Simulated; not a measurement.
## CeMgZn2: single-point calculation (part 1 of 2)

System: CeMgZn2 (slab, 4 atoms in the cell).
Method: DFT, PBEsol, plane waves, PAW, no spin polarisation.

The structure is a generated slab. Figures and captions count atoms from 1; the log counts them from 0 in places.

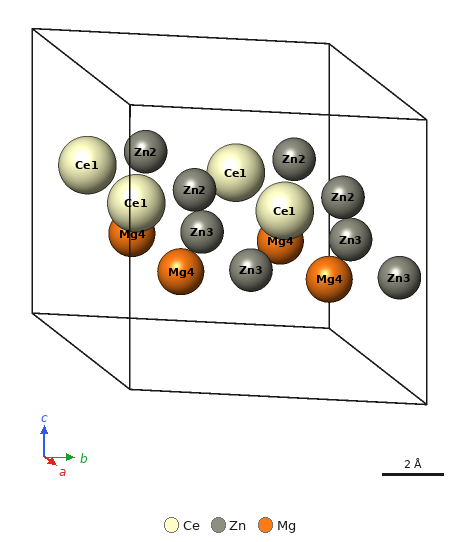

Figure 1. The structure (spheres-only view of the 2 × 2 repeat of the cell, with the vacuum cut short, seen slightly off an axis; atoms are numbered from 1 in the order of the input).

The input
```yaml
crystal:
  lattice:
    - [5.021805, 0.0, 0.0]
    - [2.455234, 4.319364, 0.0]
    - [0.0, 0.0, 19.69258817]
  atoms:
    - { symbol: Ce, position: [0.209471, 0.303253, 0.52359383] }
    - { symbol: Zn, position: [0.476298, 0.607524, 0.56836552] }
    - { symbol: Zn, position: [0.887755, 0.852261, 0.45993196] }
    - { symbol: Mg, position: [0.57432, 0.482584, 0.43163448] }
kpoints:
  mp_grid: { grid: [4, 4, 1], shift: [0.5, 0.0, 0.0] }
scf:
  occupations: { method: methfessel_paxton, width: 0.1968 }
hamiltonian:
  pseudopotentials: { kind: paw }
  xc: pbesol
efield:
  axis: 3
  dipole_correction: true
basis:
  ecutwfc: "29.4 Ry"
output:
  forces: true
  stress: true
  eigenvalues: true
  write_density: true
  write_potential: true
  elf: true
  volumetric_format: npy
```

Hardware: 1 thread of Arm Neoverse V1, 24 GiB of memory available, shared host.

Launch command:
```bash
dft run input.yaml --threads 1 --pin off --max-ram 2560MiB --backend cpu --events-out ev --progress --plain --runs-dir out
```

Log
```
Warning: basis.ecutwfc = 400.00737781602356 eV is below the records' recommended 420 eV, and the density's cutoff is lower with it unless basis.ecutrho_ratio is high enough to keep the records' density cutoff: compare with a run at a higher cutoff
band count auto-derived: 33 (N_el = 46.0; filled up to band 23; 28 by the electrons, moments and atoms)
Engine: dft, aarch64-unknown-linux-gnu
Pseudopotentials: kind: paw
Pseudopotential: Ce, paw, valence charge 12, recommended cutoff 420 eV (normal), Ce.paw
Pseudopotential: Zn, paw, valence charge 12, recommended cutoff 420 eV (normal), Zn.paw
Pseudopotential: Mg, paw, valence charge 10, recommended cutoff 420 eV (normal), Mg.paw
Functional definition: PBEsol
  exchange = pbesol_x
  correlation = pbesol_c
Crystal: 4 atoms, lattice volume = 427.152 Å³
Basis set: ecut = 400.00737781602356 eV, 7755 PW (Γ), exchange–correlation on 72×72×270 points (8 copies of the dense FFT grid, shifted against one another)
Bands: 33, of which v1, the nominal top of the filled ones, is band 23 counted from 1 (22 counted from 0)
Symmetry: 1 space group operations
Space group: P1 (ITA 1), of the structure as read, at distance tolerance 7.5e-5 Å
k-points: 8 of 16 (time reversal used)
Non-local potential: Ce, projectors of the file, l = 0: 3, l = 1: 2, l = 2: 2, l = 3: 3
Non-local potential: Zn, projectors of the file, l = 0: 2, l = 1: 2, l = 2: 3, l = 3: 1
Non-local potential: Mg, projectors of the file, l = 0: 3, l = 1: 2, l = 2: 1
PAW form: soft (Blöchl's): semilocal exchange-correlation on the pseudo side does not see the compensation charge
PAW frozen core: Ce, regenerated for the run's functional, and the local potential with it (the file was generated under x = pbe(κ = 0.804, μ = 0.2195149727645171), c = pbe(β = 0.06672455060314922))
PAW frozen core: Zn, regenerated for the run's functional, and the local potential with it (the file was generated under x = pbe(κ = 0.804, μ = 0.2195149727645171), c = pbe(β = 0.06672455060314922))
PAW frozen core: Mg, regenerated for the run's functional, and the local potential with it (the file was generated under x = pbe(κ = 0.804, μ = 0.2195149727645171), c = pbe(β = 0.06672455060314922))
PAW one-centre angular grid: Ce, 590 points (default); XC on 64 Gauss nodes
PAW one-centre angular grid: Zn, 590 points (default); XC on 64 Gauss nodes
PAW one-centre angular grid: Mg, 110 points (default); XC on 64 Gauss nodes
Initial density: superposition of atomic densities (neutral atoms: chi_scale 0, normalization atom)
Initial wavefunctions: pseudopotential atomic-orbital guess
Functional: x = pbesol(κ = 0.804, μ = 0.12345679012345678), c = pbesol(β = 0.046)
SCF iter   1: F=—  HF=-14957.568554 eV  |F-HF|=—  |Δ(HF+E_count)|=         —  Δρ=7.55e-2  dr2=3.95e1  ethr=3.10e-3  p=0.000 e·Å  D=1.37e-6 V/Å  ΔV_dip=-0.00 eV  dr2_dipole=1.90e-1  V_vac-E_F(+/−)=6.16/6.16 eV  ⟨swp⟩=8.9  Hψ=1287  notcnv=0
efield: sawtooth ramp at fractional position 0.9500 (placed from the atoms, in the widest stretch of the axis that holds none; the zero of the levels goes with the place), width 0.1000; the density the first Hamiltonian is built on has a dipole p = 0.000 e·Å; the dipole correction subtracts the counter field D = 1.37e-6 V/Å, which shifts the + side's vacuum level by -0.00 eV against the − side's; the planar-averaged density in the ramp window peaks in size at 5.8e-6 e/Å³
preconditioner: auto → LDOS  [metal: Δε(μ)=0.012 eV  Ē_g=7.442 eV  σ=0.197 eV  W_gap=0.05  n_scr=52 (ndim 8)  ℏωp=10.8 eV  f_vac=0.662  D(μ)=29.01/eV (n_scr^D=306)  β→1.0]
SCF iter   2: F=—  HF=-14958.258478 eV  |F-HF|=—  |Δ(HF+E_count)|=   6.90e-1  S|Δr|=    0.00e0  Δρ=7.52e-2  dr2=2.34e1  ethr=3.10e-3  p=-0.074 e·Å  D=-3.14e-2 V/Å  ΔV_dip=0.62 eV  dr2_dipole=4.80e-4  V_vac-E_F(+/−)=4.16/3.54 eV  ⟨swp⟩=5.0  Hψ=651  notcnv=0
SCF iter   3: F=—  HF=-14955.696627 eV  |F-HF|=—  |Δ(HF+E_count)|=    2.56e0  S|Δr|=    0.00e0  Δρ=2.01e-2  dr2=1.48e0  ethr=3.10e-3  p=-0.029 e·Å  D=-1.23e-2 V/Å  ΔV_dip=0.24 eV  dr2_dipole=2.26e-3  V_vac-E_F(+/−)=4.32/4.08 eV  ⟨swp⟩=3.0  Hψ=592  notcnv=0  defer=6
SCF iter   4: F=—  HF=-14955.599887 eV  |F-HF|=—  |Δ(HF+E_count)|=   9.67e-2  S|Δr|=    0.00e0  Δρ=3.13e-2  dr2=4.09e0  ethr=3.10e-3  p=-0.035 e·Å  D=-1.48e-2 V/Å  ΔV_dip=0.29 eV  dr2_dipole=3.21e-3  V_vac-E_F(+/−)=4.38/4.09 eV  ⟨swp⟩=2.9  Hψ=574  notcnv=0
SCF iter   5: F=—  HF=-14955.239005 eV  |F-HF|=—  |Δ(HF+E_count)|=   3.61e-1  S|Δr|=    0.00e0  Δρ=1.31e-2  dr2=7.51e-1  ethr=3.10e-3  p=-0.030 e·Å  D=-1.29e-2 V/Å  ΔV_dip=0.25 eV  dr2_dipole=6.09e-3  V_vac-E_F(+/−)=3.95/3.70 eV  ⟨swp⟩=2.0  Hψ=502  notcnv=0
SCF iter   6: F=—  HF=-14955.217875 eV  |F-HF|=—  |Δ(HF+E_count)|=   2.11e-2  S|Δr|=    0.00e0  Δρ=6.51e-3  dr2=1.89e-1  ethr=1.63e-3  p=-0.028 e·Å  D=-1.19e-2 V/Å  ΔV_dip=0.23 eV  dr2_dipole=3.39e-3  V_vac-E_F(+/−)=4.00/3.77 eV  ⟨swp⟩=1.5  Hψ=324  notcnv=0
SCF iter   7: F=—  HF=-14955.222568 eV  |F-HF|=—  |Δ(HF+E_count)|=   4.69e-3  S|Δr|=    0.00e0  Δρ=4.54e-3  dr2=4.90e-2  ethr=4.11e-4  p=-0.026 e·Å  D=-1.08e-2 V/Å  ΔV_dip=0.21 eV  dr2_dipole=1.17e-4  V_vac-E_F(+/−)=4.04/3.82 eV  ⟨swp⟩=1.0  Hψ=264  notcnv=0
SCF iter   8: F=—  HF=-14955.209875 eV  |F-HF|=—  |Δ(HF+E_count)|=   1.27e-2  S|Δr|=    0.00e0  Δρ=1.97e-3  dr2=1.66e-2  ethr=1.07e-4  p=-0.025 e·Å  D=-1.07e-2 V/Å  ΔV_dip=0.21 eV  dr2_dipole=8.15e-6  V_vac-E_F(+/−)=4.01/3.80 eV  ⟨swp⟩=1.0  Hψ=264  notcnv=0
SCF iter   9: F=—  HF=-14955.209085 eV  |F-HF|=—  |Δ(HF+E_count)|=   7.90e-4  S|Δr|=    0.00e0  Δρ=1.28e-3  dr2=4.01e-3  ethr=3.61e-5  p=-0.026 e·Å  D=-1.09e-2 V/Å  ΔV_dip=0.21 eV  dr2_dipole=7.00e-5  V_vac-E_F(+/−)=3.97/3.76 eV  ⟨swp⟩=1.0  Hψ=264  notcnv=0
SCF iter  10: F=—  HF=-14955.208272 eV  |F-HF|=—  |Δ(HF+E_count)|=   8.12e-4  S|Δr|=    0.00e0  Δρ=5.47e-4  dr2=1.11e-3  ethr=8.73e-6  p=-0.025 e·Å  D=-1.08e-2 V/Å  ΔV_dip=0.21 eV  dr2_dipole=2.06e-5  V_vac-E_F(+/−)=3.96/3.75 eV  ⟨swp⟩=1.0  Hψ=264  notcnv=0
SCF iter  11: F=—  HF=-14955.208281 eV  |F-HF|=—  |Δ(HF+E_count)|=   8.64e-6  S|Δr|=    0.00e0  Δρ=5.63e-4  dr2=1.26e-3  ethr=2.41e-6  p=-0.025 e·Å  D=-1.07e-2 V/Å  ΔV_dip=0.21 eV  dr2_dipole=2.24e-7  V_vac-E_F(+/−)=3.95/3.74 eV  ⟨swp⟩=1.1  Hψ=265  notcnv=0
SCF iter  12: F=—  HF=-14955.208225 eV  |F-HF|=—  |Δ(HF+E_count)|=   5.62e-5  S|Δr|=    0.00e0  Δρ=1.61e-4  dr2=1.13e-4  ethr=2.41e-6  p=-0.025 e·Å  D=-1.07e-2 V/Å  ΔV_dip=0.21 eV  dr2_dipole=4.31e-6  V_vac-E_F(+/−)=3.94/3.73 eV  ⟨swp⟩=1.0  Hψ=264  notcnv=0
SCF iter  13: F=—  HF=-14955.208242 eV  |F-HF|=—  |Δ(HF+E_count)|=   1.67e-5  S|Δr|=    0.00e0  Δρ=9.98e-5  dr2=4.49e-5  ethr=2.46e-7  p=-0.025 e·Å  D=-1.06e-2 V/Å  ΔV_dip=0.21 eV  dr2_dipole=4.87e-6  V_vac-E_F(+/−)=3.94/3.73 eV  ⟨swp⟩=1.8  Hψ=323  notcnv=0
SCF iter  14: F=—  HF=-14955.208227 eV  |F-HF|=—  |Δ(HF+E_count)|=   1.50e-5  S|Δr|=    0.00e0  Δρ=3.69e-5  dr2=7.85e-6  ethr=9.76e-8  p=-0.025 e·Å  D=-1.05e-2 V/Å  ΔV_dip=0.21 eV  dr2_dipole=1.24e-6  V_vac-E_F(+/−)=3.94/3.73 eV  ⟨swp⟩=1.5  Hψ=269  notcnv=0
SCF iter  15: F=—  HF=-14955.208230 eV  |F-HF|=—  |Δ(HF+E_count)|=   3.74e-6  S|Δr|=    0.00e0  Δρ=2.49e-5  dr2=3.36e-6  ethr=1.71e-8  p=-0.025 e·Å  D=-1.04e-2 V/Å  ΔV_dip=0.21 eV  dr2_dipole=3.28e-7  V_vac-E_F(+/−)=3.93/3.73 eV  ⟨swp⟩=2.0  Hψ=325  notcnv=0
SCF iter  16: F=—  HF=-14955.208232 eV  |F-HF|=—  |Δ(HF+E_count)|=   1.13e-6  S|Δr|=    0.00e0  Δρ=2.06e-5  dr2=1.13e-6  ethr=7.30e-9  p=-0.025 e·Å  D=-1.04e-2 V/Å  ΔV_dip=0.21 eV  dr2_dipole=6.38e-8  V_vac-E_F(+/−)=3.93/3.73 eV  ⟨swp⟩=1.5  Hψ=268  notcnv=0
SCF iter  17: F=—  HF=-14955.208232 eV  |F-HF|=—  |Δ(HF+E_count)|=   3.82e-7  S|Δr|=    0.00e0  Δρ=1.54e-5  dr2=7.52e-7  ethr=2.45e-9  p=-0.025 e·Å  D=-1.04e-2 V/Å  ΔV_dip=0.20 eV  dr2_dipole=5.19e-8  V_vac-E_F(+/−)=3.93/3.73 eV  ⟨swp⟩=1.6  Hψ=287  notcnv=0
SCF iter  18: F=—  HF=-14955.208232 eV  |F-HF|=—  |Δ(HF+E_count)|=   1.76e-7  S|Δr|=    0.00e0  Δρ=5.23e-6  dr2=1.19e-7  ethr=1.63e-9  p=-0.025 e·Å  D=-1.04e-2 V/Å  ΔV_dip=0.20 eV  dr2_dipole=1.02e-8  V_vac-E_F(+/−)=3.93/3.73 eV  ⟨swp⟩=1.5  Hψ=268  notcnv=0
SCF iter  19: F=-14955.208232 eV  HF=-14955.208232 eV  |F-HF|=5.31e-8  |Δ(HF+E_count)|=   3.51e-8  S|Δr|=    0.00e0  Δρ=3.57e-6  dr2=5.30e-8  ethr=2.17e-10  p=-0.025 e·Å  D=-1.04e-2 V/Å  ΔV_dip=0.20 eV  dr2_dipole=3.28e-9  V_vac-E_F(+/−)=3.93/3.73 eV  ⟨swp⟩=10.2  Hψ=1959  notcnv=0
SCF 1 converged in 19 iterations: F = -14955.208232 eV  dr2 = 5.30e-8
  greatest PAW one-centre occupation: 1.000 electrons in one spin orbital (limit 2), on the Mg atom at site 3 (counted from 0), in its partial waves of l = 0
```

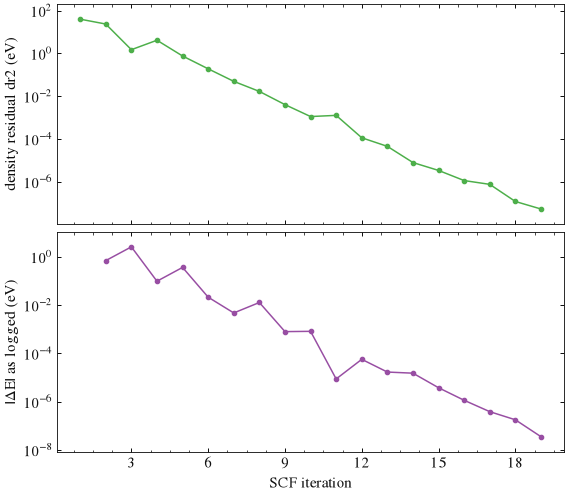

Figure 2. Convergence of the self-consistent field: density residual dr2 and size of the energy change against the SCF iteration. The residual comes down, with one marked jump up, by a factor of about 3, at step 4.

The run behind this (4 atoms in its input) took 23 s of wall time on one thread of Arm Neoverse V1. The machine was shared with other jobs. The program was a development build.
